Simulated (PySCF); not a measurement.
# C3H8BNO: core binding energies at several levels of theory

Aim: compute the core binding energies of C3H8BNO (`C=C1C[NH2+][BH2-]O1`) at several levels, and see how far they spread and what each costs.

Programs: PySCF 2.14.0, with density-fitted response routines of our own. Each step states its level of theory. These are calculated values for one molecule in the gas phase, unless marked as measured. Atoms are numbered from 0 throughout.

## Step 1: The starting structure

14 atoms, charge 0, multiplicity 1; geometry from: PBE0-D3(BJ)/def2-SVP.

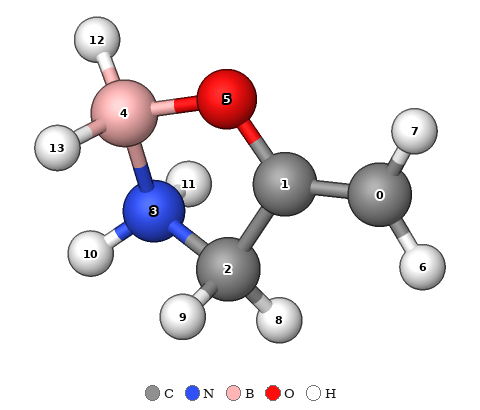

The starting geometry (carbon grey, nitrogen blue, boron pink, oxygen red, hydrogen white), atoms numbered; sticks join atoms by distance.

## Step 2: Core holes by ΔSCF: SCAN, X2C

What the job is given:

```
{"job": {"kind": "xps"}, "charge": 0, "multiplicity": 1}
C      1.820980     1.308615     0.440671
C      0.658153     0.676346     0.233007
C      0.510291    -0.828314     0.125526
N     -0.746528    -0.985393    -0.630051
B     -1.628802     0.288398    -0.068946
O     -0.530275     1.253590     0.084212
H      2.750505     0.743774     0.513621
H      1.847420     2.392978     0.551904
H      1.364129    -1.329400    -0.350829
H      0.347930    -1.266498     1.122734
H     -1.205359    -1.881286    -0.472644
H     -0.586943    -0.880636    -1.633608
H     -2.445957     0.609701    -0.914695
H     -2.108433    -0.110247     0.989873
```

With the program's defaults for keys left out, this is: delta-SCF UKS SCAN, pcX-2 on the ionised atom, pcseg-1 elsewhere, spin-free X2C.

Run with:

```
> OMP_NUM_THREADS=1 python probes_run.py task.json out
```

One launch serves the whole session: the jobs run in the order shown.

What it wrote:

```text
ground state, core basis on atom 0 (C), 155 functions
  cycle   1  E = -273.83160012  |g| = 6.72e-01
  cycle   2  E = -273.63702301  |g| = 1.19e+00
  cycle   3  E = -273.92417768  |g| = 2.60e-01
  cycle   4  E = -273.93782259  |g| = 9.43e-02
  cycle   5  E = -273.93965567  |g| = 4.22e-02
  cycle   6  E = -273.94014552  |g| = 8.51e-03
  cycle   7  E = -273.94016184  |g| = 2.07e-03
  cycle   8  E = -273.94016198  |g| = 6.90e-04
  cycle   9  E = -273.94016278  |g| = 1.32e-04
  E(ground) = -273.95454255 Eh
hole in C 1s of atom 0
  cycle   1  E = -262.72676522  |g| = 1.51e+00
  cycle   2  E = -261.75264121  |g| = 1.94e+00
  cycle   3  E = -263.14667807  |g| = 5.96e-01
  cycle   4  E = -263.21202707  |g| = 4.93e-01
  cycle   5  E = -263.30529419  |g| = 8.28e-02
  cycle   6  E = -263.30751132  |g| = 3.98e-02
  cycle   7  E = -263.30820485  |g| = 8.90e-03
  cycle   8  E = -263.30824097  |g| = 4.56e-03
  cycle   9  E = -263.30825470  |g| = 1.34e-03
  cycle  10  E = -263.30825713  |g| = 8.24e-04
  cycle  11  E = -263.30825773  |g| = 2.61e-04
  E(ion) = -263.32269151 Eh   <S^2> = 0.7749   hole on atom = 1.000   binding energy = 289.307 eV
ground state, core basis on atom 1 (C), 155 functions
  cycle   1  E = -273.94371738  |g| = 6.14e-02
  cycle   2  E = -273.94320144  |g| = 5.02e-02
  cycle   3  E = -273.94328174  |g| = 4.86e-02
  cycle   4  E = -273.94388748  |g| = 9.07e-03
  cycle   5  E = -273.94390625  |g| = 1.30e-03
  cycle   6  E = -273.94390721  |g| = 4.63e-04
  E(ground) = -273.95852873 Eh
hole in C 1s of atom 1
  cycle   1  E = -262.64217162  |g| = 1.52e+00
  cycle   2  E = -261.15906013  |g| = 2.31e+00
  cycle   3  E = -263.13856431  |g| = 3.82e-01
  cycle   4  E = -263.05660134  |g| = 5.33e-01
  cycle   5  E = -263.19575499  |g| = 2.01e-01
  cycle   6  E = -263.21484290  |g| = 4.24e-02
  cycle   7  E = -263.21595685  |g| = 2.12e-02
  cycle   8  E = -263.21650846  |g| = 1.16e-02
  cycle   9  E = -263.21689624  |g| = 8.97e-03
  cycle  10  E = -263.21721781  |g| = 4.79e-03
  cycle  11  E = -263.21726069  |g| = 2.84e-03
  cycle  12  E = -263.21727223  |g| = 1.23e-03
  cycle  13  E = -263.21727373  |g| = 4.77e-04
  E(ion) = -263.23063704 Eh   <S^2> = 0.8844   hole on atom = 1.000   binding energy = 291.921 eV
ground state, core basis on atom 2 (C), 155 functions
  cycle   1  E = -273.94004446  |g| = 5.93e-02
  cycle   2  E = -273.93986589  |g| = 3.34e-02
  cycle   3  E = -273.93975718  |g| = 3.79e-02
  cycle   4  E = -273.94012968  |g| = 1.04e-02
  cycle   5  E = -273.94015293  |g| = 1.67e-03
  cycle   6  E = -273.94015343  |g| = 4.33e-04
  E(ground) = -273.95427230 Eh
hole in C 1s of atom 2
  cycle   1  E = -262.62576419  |g| = 1.51e+00
  cycle   2  E = -260.01794574  |g| = 2.64e+00
  cycle   3  E = -262.88165916  |g| = 8.21e-01
  cycle   4  E = -263.12818282  |g| = 3.88e-01
  cycle   5  E = -263.17863230  |g| = 1.37e-01
  cycle   6  E = -263.18131805  |g| = 1.03e-01
  cycle   7  E = -263.18649222  |g| = 1.97e-02
  cycle   8  E = -263.18669236  |g| = 8.50e-03
  cycle   9  E = -263.18673110  |g| = 3.50e-03
  cycle  10  E = -263.18674135  |g| = 1.75e-03
  cycle  11  E = -263.18674775  |g| = 1.05e-03
  cycle  12  E = -263.18675074  |g| = 7.29e-04
  cycle  13  E = -263.18675355  |g| = 5.76e-04
  cycle  14  E = -263.18675611  |g| = 3.65e-04
  E(ion) = -263.19982500 Eh   <S^2> = 0.7728   hole on atom = 1.000   binding energy = 292.643 eV
ground state, core basis on atom 3 (N), 155 functions
  cycle   1  E = -273.95173774  |g| = 7.33e-02
  cycle   2  E = -273.95171868  |g| = 1.78e-02
  cycle   3  E = -273.95169384  |g| = 2.11e-02
  cycle   4  E = -273.95178820  |g| = 3.09e-03
  cycle   5  E = -273.95179161  |g| = 6.36e-04
  cycle   6  E = -273.95179153  |g| = 2.30e-04
  E(ground) = -273.96431184 Eh
hole in N 1s of atom 3
  cycle   1  E = -258.27487485  |g| = 1.86e+00
  cycle   2  E = -255.78799627  |g| = 2.66e+00
  cycle   3  E = -258.65021114  |g| = 7.85e-01
  cycle   4  E = -258.92306618  |g| = 3.21e-01
  cycle   5  E = -258.95850651  |g| = 1.59e-01
  cycle   6  E = -258.96687936  |g| = 5.67e-02
  cycle   7  E = -258.96824904  |g| = 1.34e-02
  cycle   8  E = -258.96827516  |g| = 1.16e-02
  cycle   9  E = -258.96834845  |g| = 2.26e-03
  cycle  10  E = -258.96835103  |g| = 9.90e-04
  cycle  11  E = -258.96835160  |g| = 3.71e-04
  E(ion) = -258.97931268 Eh   <S^2> = 0.7659   hole on atom = 1.000   binding energy = 407.763 eV
ground state, core basis on atom 4 (B), 155 functions
  cycle   1  E = -273.93340793  |g| = 5.26e-02
  cycle   2  E = -273.93335575  |g| = 3.27e-02
  cycle   3  E = -273.93356627  |g| = 1.53e-02
  cycle   4  E = -273.93360563  |g| = 9.39e-03
  cycle   5  E = -273.93362903  |g| = 1.12e-03
  cycle   6  E = -273.93362954  |g| = 3.46e-04
  E(ground) = -273.94919995 Eh
hole in B 1s of atom 4
  cycle   1  E = -266.34496462  |g| = 1.17e+00
  cycle   2  E = -264.26637270  |g| = 2.12e+00
  cycle   3  E = -266.57210149  |g| = 5.76e-01
  cycle   4  E = -266.71902065  |g| = 2.62e-01
  cycle   5  E = -266.74574216  |g| = 1.27e-01
  cycle   6  E = -266.75160434  |g| = 6.03e-02
  cycle   7  E = -266.75327342  |g| = 1.97e-02
  cycle   8  E = -266.75345909  |g| = 6.39e-03
  cycle   9  E = -266.75348283  |g| = 2.33e-03
  cycle  10  E = -266.75348542  |g| = 1.62e-03
  cycle  11  E = -266.75348703  |g| = 6.28e-04
  cycle  12  E = -266.75348764  |g| = 2.47e-04
  E(ion) = -266.76910142 Eh   <S^2> = 0.7707   hole on atom = 1.000   binding energy = 195.380 eV
ground state, core basis on atom 5 (O), 155 functions
  cycle   1  E = -273.96900446  |g| = 1.03e-01
  cycle   2  E = -273.96713722  |g| = 1.09e-01
  cycle   3  E = -273.96840280  |g| = 7.00e-02
  cycle   4  E = -273.96939766  |g| = 1.51e-02
  cycle   5  E = -273.96946440  |g| = 2.27e-03
  cycle   6  E = -273.96946482  |g| = 6.13e-04
  cycle   7  E = -273.96946413  |g| = 8.63e-05
  E(ground) = -273.98088242 Eh
hole in O 1s of atom 5
  cycle   1  E = -253.37728322  |g| = 2.23e+00
  cycle   2  E = -252.66872807  |g| = 2.33e+00
  cycle   3  E = -254.02016416  |g| = 6.31e-01
  cycle   4  E = -254.05281682  |g| = 5.28e-01
  cycle   5  E = -254.20741916  |g| = 7.66e-02
  cycle   6  E = -254.20953782  |g| = 2.93e-02
  cycle   7  E = -254.20996311  |g| = 6.77e-03
  cycle   8  E = -254.20998686  |g| = 3.57e-03
  cycle   9  E = -254.20999640  |g| = 1.71e-03
  cycle  10  E = -254.21000316  |g| = 1.22e-03
  cycle  11  E = -254.21001147  |g| = 1.04e-03
  cycle  12  E = -254.21002044  |g| = 7.71e-04
  cycle  13  E = -254.21002809  |g| = 3.68e-04
  E(ion) = -254.22331597 Eh   <S^2> = 0.7673   hole on atom = 1.000   binding energy = 537.631 eV
```

It took 60 s on 1 thread of Arm Neoverse V1, shared host; peak memory 0.6 GiB.

The holes in one table. −ε is the ground-state orbital energy:

| hole | stands for | environment | ΔSCF (eV) | −ε (eV) | ⟨S²⟩ |
| --- | --- | --- | --- | --- | --- |
| C1s on C0 | C0 | β carbon of an enol-ether or enamine type C=C | 289.31 | 272.8 | 0.775 |
| C1s on C1 | C1 | alkene carbon bearing oxygen | 291.92 (doubtful) | 275.2 | 0.884 |
| C1s on C2 | C2 | allylic sp3 CH2 bonded to N | 292.64 | 275.5 | 0.773 |
| N1s on N3 | N3 | donor nitrogen of a Lewis adduct | 407.76 | 388.4 | 0.766 |
| B1s on B4 | B4 | boron bonded to N, O, 2 H, in a 5-membered ring | 195.38 | 179.5 | 0.771 |
| O1s on O5 | O5 | oxygen bonded to C, B, in a 5-membered ring | 537.63 | 516.3 | 0.767 |

Doubtful: the ion did not converge, its hole moved, or its ⟨S²⟩ is well above 0.75.

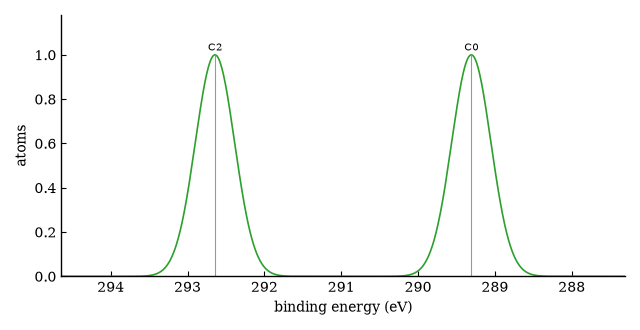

The C1s photoelectron lines, weighted by the number of atoms. Only 2 of the 3 C atoms are covered by sound results. Lines are broadened to a width of 0.60 eV (Gaussian).

## Step 3: Core holes by ΔSCF: B3LYP, X2C

Settings changed since step 2:

```diff
@@ -1,2 +1,2 @@
-{"job": {"kind": "xps"}, "charge": 0, "multiplicity": 1}
+{"job": {"kind": "xps", "xc": "B3LYP"}, "charge": 0, "multiplicity": 1}
 C      1.820980     1.308615     0.440671
```

Level: delta-SCF UKS B3LYP, pcX-2 on the ionised atom, pcseg-1 elsewhere, spin-free X2C.

What it wrote:

```text
ground state, core basis on atom 0 (C), 155 functions
  cycle   1  E = -273.97463687  |g| = 6.82e-01
  cycle   2  E = -273.82986307  |g| = 1.11e+00
  cycle   3  E = -274.07505540  |g| = 1.79e-01
  cycle   4  E = -274.08092221  |g| = 7.36e-02
  cycle   5  E = -274.08206974  |g| = 2.61e-02
  cycle   6  E = -274.08224801  |g| = 4.91e-03
  cycle   7  E = -274.08225422  |g| = 9.25e-04
  cycle   8  E = -274.08225386  |g| = 1.98e-04
  E(ground) = -274.08237881 Eh
hole in C 1s of atom 0
  cycle   1  E = -262.87124300  |g| = 1.52e+00
  cycle   2  E = -262.18020903  |g| = 1.84e+00
  cycle   3  E = -263.34579393  |g| = 4.89e-01
  cycle   4  E = -263.38299296  |g| = 4.02e-01
  cycle   5  E = -263.44426181  |g| = 4.56e-02
  cycle   6  E = -263.44501331  |g| = 1.67e-02
  cycle   7  E = -263.44515030  |g| = 3.67e-03
  cycle   8  E = -263.44515878  |g| = 1.82e-03
  cycle   9  E = -263.44516105  |g| = 6.82e-04
  cycle  10  E = -263.44516220  |g| = 3.83e-04
  E(ion) = -263.44531966 Eh   <S^2> = 0.7638   hole on atom = 1.000   binding energy = 289.449 eV
ground state, core basis on atom 1 (C), 155 functions
  cycle   1  E = -274.08540789  |g| = 4.73e-02
  cycle   2  E = -274.08521766  |g| = 3.83e-02
  cycle   3  E = -274.08545423  |g| = 2.02e-02
  cycle   4  E = -274.08554487  |g| = 5.59e-03
  cycle   5  E = -274.08555383  |g| = 9.74e-04
  cycle   6  E = -274.08555308  |g| = 1.87e-04
  E(ground) = -274.08567339 Eh
hole in C 1s of atom 1
  cycle   1  E = -262.78923595  |g| = 1.52e+00
  cycle   2  E = -261.85907988  |g| = 2.06e+00
  cycle   3  E = -263.28555926  |g| = 3.92e-01
  cycle   4  E = -263.31576480  |g| = 2.68e-01
  cycle   5  E = -263.34856191  |g| = 1.08e-01
  cycle   6  E = -263.35326511  |g| = 2.32e-02
  cycle   7  E = -263.35354949  |g| = 5.20e-03
  cycle   8  E = -263.35361349  |g| = 3.50e-03
  cycle   9  E = -263.35366167  |g| = 2.28e-03
  cycle  10  E = -263.35370348  |g| = 1.20e-03
  cycle  11  E = -263.35370835  |g| = 6.34e-04
  cycle  12  E = -263.35370892  |g| = 2.39e-04
  E(ion) = -263.35382743 Eh   <S^2> = 0.7890   hole on atom = 1.000   binding energy = 292.028 eV
ground state, core basis on atom 2 (C), 155 functions
  cycle   1  E = -274.08176158  |g| = 4.40e-02
  cycle   2  E = -274.08174148  |g| = 2.06e-02
  cycle   3  E = -274.08179588  |g| = 1.34e-02
  cycle   4  E = -274.08183625  |g| = 8.29e-04
  cycle   5  E = -274.08183715  |g| = 3.67e-04
  E(ground) = -274.08193726 Eh
hole in C 1s of atom 2
  cycle   1  E = -262.77078844  |g| = 1.52e+00
  cycle   2  E = -260.65036438  |g| = 2.51e+00
  cycle   3  E = -263.10328029  |g| = 7.08e-01
  cycle   4  E = -263.28042654  |g| = 3.41e-01
  cycle   5  E = -263.32104746  |g| = 9.17e-02
  cycle   6  E = -263.32294251  |g| = 5.86e-02
  cycle   7  E = -263.32451018  |g| = 1.11e-02
  cycle   8  E = -263.32457475  |g| = 2.86e-03
  cycle   9  E = -263.32457975  |g| = 1.44e-03
  cycle  10  E = -263.32458083  |g| = 5.96e-04
  cycle  11  E = -263.32458145  |g| = 2.36e-04
  E(ion) = -263.32469651 Eh   <S^2> = 0.7606   hole on atom = 1.000   binding energy = 292.719 eV
ground state, core basis on atom 3 (N), 155 functions
  cycle   1  E = -274.09192482  |g| = 5.42e-02
  cycle   2  E = -274.09185067  |g| = 2.77e-02
  cycle   3  E = -274.09189743  |g| = 2.28e-02
  cycle   4  E = -274.09199778  |g| = 1.79e-03
  cycle   5  E = -274.09199835  |g| = 3.38e-04
  E(ground) = -274.09209942 Eh
hole in N 1s of atom 3
  cycle   1  E = -258.42362734  |g| = 1.87e+00
  cycle   2  E = -256.24195203  |g| = 2.56e+00
  cycle   3  E = -258.84548956  |g| = 7.15e-01
  cycle   4  E = -259.08186741  |g| = 2.56e-01
  cycle   5  E = -259.10498467  |g| = 1.21e-01
  cycle   6  E = -259.10941371  |g| = 4.63e-02
  cycle   7  E = -259.11029747  |g| = 1.06e-02
  cycle   8  E = -259.11033888  |g| = 5.79e-03
  cycle   9  E = -259.11035561  |g| = 1.17e-03
  cycle  10  E = -259.11035637  |g| = 5.22e-04
  cycle  11  E = -259.11035714  |g| = 1.66e-04
  E(ion) = -259.11047687 Eh   <S^2> = 0.7591   hole on atom = 1.000   binding energy = 407.671 eV
ground state, core basis on atom 4 (B), 155 functions
  cycle   1  E = -274.07764081  |g| = 3.95e-02
  cycle   2  E = -274.07758288  |g| = 3.03e-02
  cycle   3  E = -274.07774485  |g| = 1.25e-02
  cycle   4  E = -274.07777288  |g| = 3.63e-03
  cycle   5  E = -274.07777607  |g| = 9.65e-04
  cycle   6  E = -274.07777693  |g| = 1.73e-04
  E(ground) = -274.07807445 Eh
hole in B 1s of atom 4
  cycle   1  E = -266.47053623  |g| = 1.18e+00
  cycle   2  E = -265.14697617  |g| = 1.89e+00
  cycle   3  E = -266.78180480  |g| = 4.44e-01
  cycle   4  E = -266.86308301  |g| = 2.24e-01
  cycle   5  E = -266.88442737  |g| = 7.67e-02
  cycle   6  E = -266.88665388  |g| = 3.06e-02
  cycle   7  E = -266.88709079  |g| = 9.71e-03
  cycle   8  E = -266.88713293  |g| = 2.82e-03
  cycle   9  E = -266.88713763  |g| = 8.90e-04
  cycle  10  E = -266.88713775  |g| = 5.67e-04
  cycle  11  E = -266.88713835  |g| = 1.85e-04
  E(ion) = -266.88738394 Eh   <S^2> = 0.7595   hole on atom = 1.000   binding energy = 195.669 eV
ground state, core basis on atom 5 (O), 155 functions
  cycle   1  E = -274.10937631  |g| = 6.98e-02
  cycle   2  E = -274.10890276  |g| = 5.79e-02
  cycle   3  E = -274.10921172  |g| = 4.21e-02
  cycle   4  E = -274.10956327  |g| = 4.56e-03
  cycle   5  E = -274.10956960  |g| = 9.19e-04
  cycle   6  E = -274.10956955  |g| = 2.23e-04
  E(ground) = -274.10954842 Eh
hole in O 1s of atom 5
  cycle   1  E = -253.53382312  |g| = 2.24e+00
  cycle   2  E = -253.01061859  |g| = 2.26e+00
  cycle   3  E = -254.26399525  |g| = 4.74e-01
  cycle   4  E = -254.28333437  |g| = 3.86e-01
  cycle   5  E = -254.36045037  |g| = 4.74e-02
  cycle   6  E = -254.36122302  |g| = 1.57e-02
  cycle   7  E = -254.36134429  |g| = 2.58e-03
  cycle   8  E = -254.36134695  |g| = 1.38e-03
  cycle   9  E = -254.36134746  |g| = 3.30e-04
  E(ion) = -254.36158577 Eh   <S^2> = 0.7568   hole on atom = 1.000   binding energy = 537.369 eV
```

It took 60 s on 1 thread of Arm Neoverse V1, shared host; peak memory 0.61 GiB.

Binding energies by hole, beside the orbital energy of the ground state; the difference holds orbital relaxation and, for a density functional, its self-interaction error:

| hole | stands for | environment | ΔSCF (eV) | −ε (eV) | ⟨S²⟩ |
| --- | --- | --- | --- | --- | --- |
| C1s on C0 | C0 | β carbon of an enol-ether or enamine type C=C | 289.45 | 276.2 | 0.764 |
| C1s on C1 | C1 | alkene carbon bearing oxygen | 292.03 | 278.5 | 0.789 |
| C1s on C2 | C2 | allylic sp3 CH2 bonded to N | 292.72 | 278.9 | 0.761 |
| N1s on N3 | N3 | donor nitrogen of a Lewis adduct | 407.67 | 392.2 | 0.759 |
| B1s on B4 | B4 | boron bonded to N, O, 2 H, in a 5-membered ring | 195.67 | 183.3 | 0.759 |
| O1s on O5 | O5 | oxygen bonded to C, B, in a 5-membered ring | 537.37 | 520.5 | 0.757 |

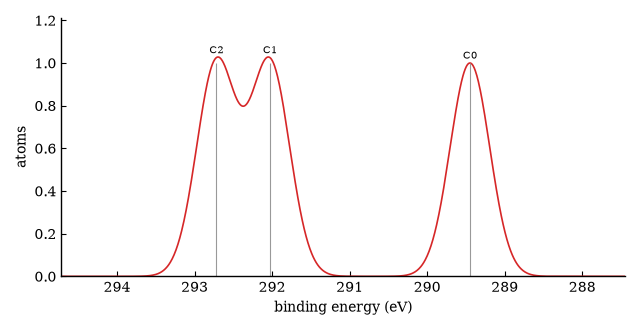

The C1s photoelectron lines, weighted by the number of atoms. Lines are broadened to a width of 0.60 eV (Gaussian).

(Continued in part 2 of 4.)
